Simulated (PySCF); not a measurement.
# C₃H₃BF₂: runs on many settings

Which settings matter for C₃H₃BF₂ (`CC#CB(F)F`), and how do bad ones show?

Programs: PySCF 2.14.0, with density-fitted response routines of our own. Each step states its level of theory. These are calculated values for one molecule in the gas phase, unless marked as measured. Atoms count from 0, in the outputs and in this text.

## 1. Starting geometry

9 atoms, charge 0, multiplicity 1; geometry from: GFN2-xTB.

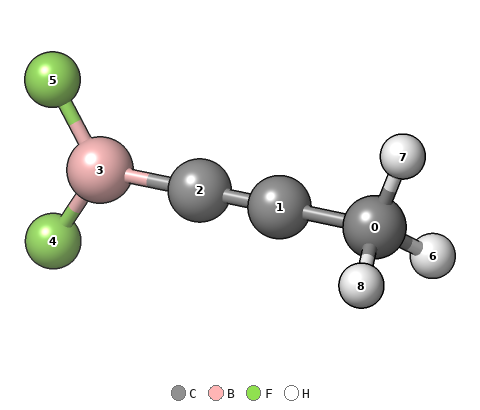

The starting geometry (carbon grey, boron pink, fluorine green, hydrogen white), atoms numbered.

## 2. Nuclear shieldings: PBE0/pcSseg-1

The job: settings as JSON, then the geometry in Å.

```
{"job": {"kind": "nmr", "xc": "PBE0", "basis": "pcSseg-1"}, "charge": 0, "multiplicity": 1}
C     -1.869657     0.084466    -0.062706
C     -0.432804     0.023859    -0.014164
C      0.772649    -0.028645     0.025162
B      2.277629    -0.098511     0.071422
F      2.961771    -1.112660    -0.425472
F      3.021348     0.848098     0.613560
H     -2.290961    -0.811347     0.391959
H     -2.227117     0.961678     0.474797
H     -2.199296     0.139057    -1.099738
```

Method: GIAO PBE0/pcSseg-1 NMR shielding, non-relativistic, gas phase.

Run with:

```
> OMP_NUM_THREADS=1 python probes_run.py task.json out
```

The driver reads the jobs from task.json and runs them one after another.

The log of the run:

```text
coarse grid: 8376 points
cycle   1  E = -340.2191340509  dE =  7.422e-01  |g| = 6.547e-01  |ddm| = 3.258e+00
cycle   2  E = -340.1781480200  dE =  4.099e-02  |g| = 8.694e-01  |ddm| = 8.355e-01
cycle   3  E = -340.2933835814  dE = -1.152e-01  |g| = 9.147e-02  |ddm| = 4.334e-01
cycle   4  E = -340.2948803700  dE = -1.497e-03  |g| = 4.989e-02  |ddm| = 1.038e-01
cycle   5  E = -340.2954370881  dE = -5.567e-04  |g| = 1.929e-02  |ddm| = 4.281e-02
cycle   6  E = -340.2955219938  dE = -8.491e-05  |g| = 1.156e-03  |ddm| = 1.410e-02
cycle   7  E = -340.2955222734  dE = -2.796e-07  |g| = 4.509e-04  |ddm| = 1.280e-03
final grid: 84160 points
cycle   8  E = -340.3394560485  dE = -4.570e-05  |g| = 4.977e-03  |ddm| = 2.535e-02
cycle   9  E = -340.3394550356  dE =  1.013e-06  |g| = 5.377e-03  |ddm| = 7.616e-03
cycle  10  E = -340.3394607564  dE = -5.721e-06  |g| = 1.726e-03  |ddm| = 4.114e-03
cycle  11  E = -340.3394614961  dE = -7.397e-07  |g| = 2.327e-04  |ddm| = 1.282e-03
cycle  12  E = -340.3394615057  dE = -9.616e-09  |g| = 1.102e-04  |ddm| = 1.918e-04
cycle  13  E = -340.3394615079  dE = -2.152e-09  |g| = 1.932e-05  |ddm| = 8.347e-05
cycle  14  E = -340.3394615079  dE = -7.640e-11  |g| = 3.379e-06  |ddm| = 1.592e-05
converged SCF energy = -340.3394615079

GIAO shielding tensors (ppm)
atom      isotropic    diamagn.    paramagn.     s11        s22        s33       span
  0 C      181.395     251.688     -70.294    172.086    174.094    198.004     25.918
  1 C       74.412     271.330    -196.918    -29.546     -6.392    259.174    288.720
  2 C      107.115     257.511    -150.395     21.333     29.403    270.610    249.277
  3 B       84.696     196.213    -111.517     74.266     86.979     92.842     18.576
  4 F      244.154     467.562    -223.408     63.695    301.685    367.082    303.388
  5 F      244.200     467.528    -223.327     63.575    301.563    367.462    303.886
  6 H       29.583      28.139       1.444     24.778     27.742     36.230     11.452
  7 H       29.568      28.148       1.420     24.572     27.836     36.295     11.723
  8 H       29.584      28.113       1.471     24.819     27.713     36.219     11.399
```

Wall time 8.3 s (1 thread of Arm Neoverse V2, shared host); peak memory 0.51 GiB.

Shifts follow as δ = σ(reference) − σ, with reference shieldings (ppm) from runs at the same level and on the same kind of geometry: ¹H TMS 31.72, ¹³C TMS 186.9, ¹⁹F CFCl3 170.9, ¹¹B BF3·OEt2 100.1. The references are single molecules in the gas phase, so shifts against H2O, NH3, PH3, H3PO4 or CFCl3 are not on the usual liquid scales and can be off by tens of ppm. Atoms listed in one row are averaged.

```tsv
atoms	environment	σ (ppm)	δ (ppm)	δ scaled to CDCl3
C1	alkyne carbon	74.4	112.5	107.9
C2	alkyne carbon	107.1	79.8	76.0
C0	propargylic methyl carbon	181.4	5.5	3.5
H6, H7, H8	hydrogen on a propargylic methyl carbon	29.58	2.14	2.12
B3	boron bonded to C, 2 F	84.7	15.4	–
F4, F5	fluorine bonded to B	244.2	-73.2	–
```

The scaled column applies a straight-line fit of computed shieldings to shifts measured in CDCl3, and one for carbons that bear F (root-mean-square error 0.16 ppm for H, 1.9 ppm for C).

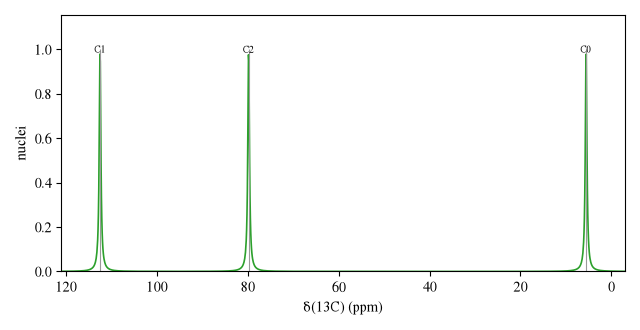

¹³C lines at the computed shifts, without couplings. Lines are broadened to a width of 0.43 ppm (Lorentzian).

Charges from the same density, by scheme (e):

```tsv
atoms	Mulliken	IAO	Hirshfeld	ESP fit
C0	-0.16	-0.44	-0.09	-0.57
C1	-0.16	0.05	0.01	0.37
C2	-0.26	-0.25	-0.16	-0.71
B3	0.66	0.72	0.31	0.99
F4, F5	-0.29	-0.31	-0.14	-0.34
```

IAO charges:

```tsv
atom	value (e)
C0	-0.44
C1	0.05
C2	-0.25
B3	0.72
F4	-0.31
F5	-0.31
H6	0.18
H7	0.18
H8	0.18
```

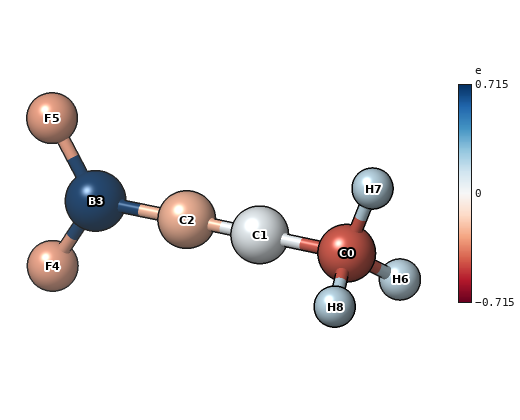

IAO charges, as colours on the atoms.

Mayer bond orders: C0–C1 1.18, C1–C2 2.55, C2–B3 1.07, B3–F4 1.13, B3–F5 1.13.

Orbitals, density, ELF and potential are computed afterwards from the orbital file.

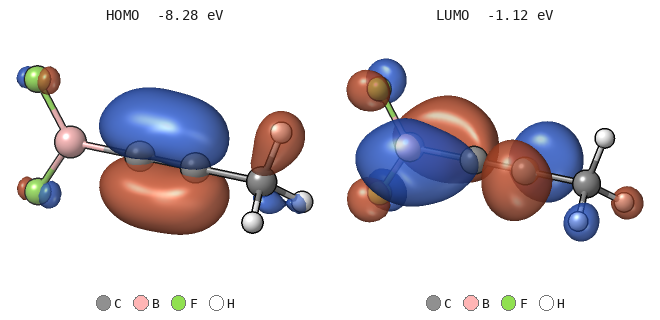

PBE0/pcSseg-1 orbitals near the gap, drawn at the value that encloses 70 % of each; the two colours are the two signs.

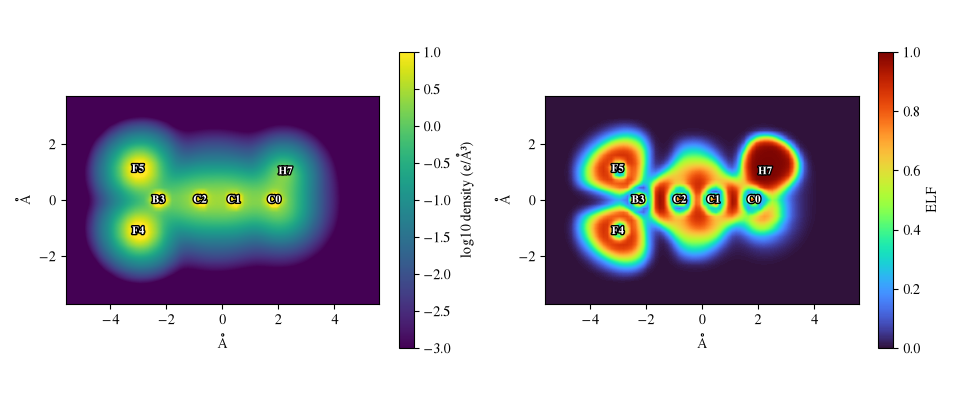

Density (left) and ELF (right) in a plane through or near 7 of the atoms.

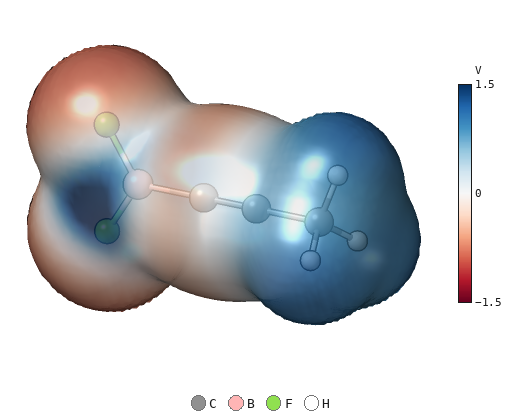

Electrostatic potential on the surface of density 0.002 e/bohr³; red is low, blue high. It runs from -0.86 V near F5 to 1.50 V near B3.

## 3. Excited states and response: PBE0/def2-SVPD

Same as in step 2 but for these lines:

```diff
@@ -1,2 +1,2 @@
-{"job": {"kind": "nmr", "xc": "PBE0", "basis": "pcSseg-1"}, "charge": 0, "multiplicity": 1}
+{"job": {"kind": "uv", "xc": "PBE0", "basis": "def2-SVPD", "nstates": 6, "ntriplets": 2}, "charge": 0, "multiplicity": 1}
 C     -1.869657     0.084466    -0.062706
```

Level: TDDFT PBE0/def2-SVPD, vertical, gas phase, core orbitals frozen in the response.

The log of the run:

```text
coarse grid: 8376 points
cycle   1  E = -340.0117695620  dE =  7.025e-01  |g| = 6.070e-01  |ddm| = 1.032e+01
cycle   2  E = -339.9702276054  dE =  4.154e-02  |g| = 8.092e-01  |ddm| = 2.009e+00
cycle   3  E = -340.0806336482  dE = -1.104e-01  |g| = 9.526e-02  |ddm| = 1.460e+00
cycle   4  E = -340.0823926602  dE = -1.759e-03  |g| = 4.947e-02  |ddm| = 1.793e-01
cycle   5  E = -340.0829536632  dE = -5.610e-04  |g| = 1.813e-02  |ddm| = 7.847e-02
cycle   6  E = -340.0830315536  dE = -7.789e-05  |g| = 1.266e-03  |ddm| = 2.745e-02
cycle   7  E = -340.0830319183  dE = -3.646e-07  |g| = 4.887e-04  |ddm| = 6.780e-03
final grid: 84160 points
cycle   8  E = -340.1282587794  dE = -3.582e-05  |g| = 4.258e-03  |ddm| = 9.972e-02
cycle   9  E = -340.1282582166  dE =  5.627e-07  |g| = 4.535e-03  |ddm| = 1.671e-02
cycle  10  E = -340.1282629944  dE = -4.778e-06  |g| = 1.562e-03  |ddm| = 7.795e-03
cycle  11  E = -340.1282636256  dE = -6.312e-07  |g| = 1.268e-04  |ddm| = 2.032e-03
cycle  12  E = -340.1282636289  dE = -3.335e-09  |g| = 4.308e-05  |ddm| = 3.145e-04
cycle  13  E = -340.1282636293  dE = -3.945e-10  |g| = 1.626e-05  |ddm| = 1.470e-04
converged SCF energy = -340.1282636293

Static polarisability (au): isotropic 49.447, principal 34.896 38.875 74.569

Singlet excitations
state   eV       nm        f      main configurations
  1   5.1937    238.7   0.00015   H->L 0.99
  2   6.0638    204.5   0.08077   H-1->L 0.74, H->L+2 0.25
  3   6.9185    179.2   0.00039   H-1->L+2 0.98
  4   7.4850    165.6   0.01185   H->L+1 0.98
  5   7.7172    160.7   0.01519   H-1->L+1 0.98
  6   8.3096    149.2   0.01615   H->L+3 0.99

Triplet excitations (Tamm-Dancoff, eV): 4.5438 4.7834
```

It took 10 s on 1 thread of Arm Neoverse V2, shared host; peak memory 0.62 GiB.

The orbitals next to the gap, with their largest atomic shares:

```tsv
orbital	eV	atoms
HOMO−3	-11.95	F4 47 %, F5 47 %, B3 4 %
HOMO−2	-11.89	F5 29 %, F4 28 %, C2 18 %
HOMO−1	-8.54	C2 42 %, C1 36 %, C0 8 %
HOMO	-8.32	C2 41 %, C1 39 %, C0 8 %
LUMO	-1.18	B3 27 %, C1 23 %, C2 21 %
LUMO+1	0.39	C0 26 %, B3 24 %, C1 18 %
LUMO+2	0.49	C1 30 %, C2 29 %, C0 11 %
```

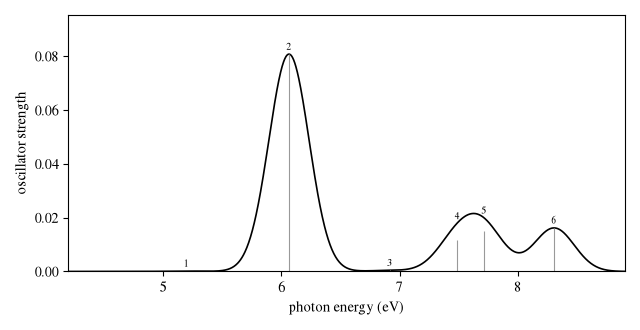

Absorption spectrum from the 6 singlet states computed; above the last one it falls off for lack of states. Lines are broadened to a width of 0.40 eV (Gaussian).

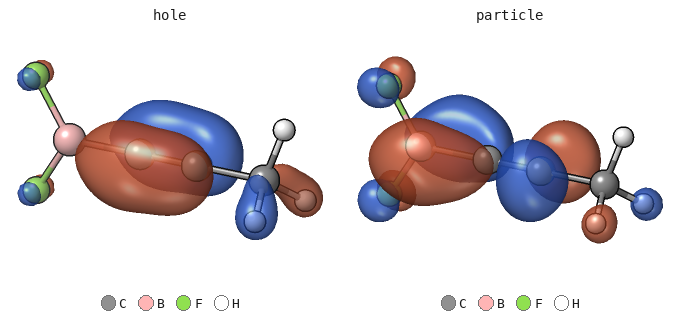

Leading natural transition orbitals of singlet state 2: the electron leaves the hole (left) for the particle orbital (right).

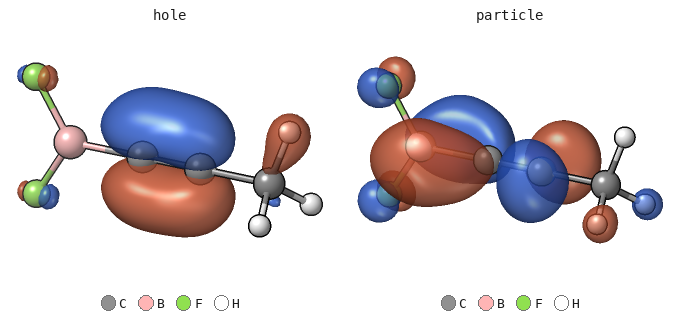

Leading natural transition orbitals of singlet state 1: the electron leaves the hole (left) for the particle orbital (right).

Further results of this job:

```tsv
property	computed
dipole moment (D)	3.51
polarisability (Å³)	7.33
HOMO–LUMO gap (eV)	7.14
−ε(HOMO) (eV)	8.32
```

(Continued in part 2 of 2.)
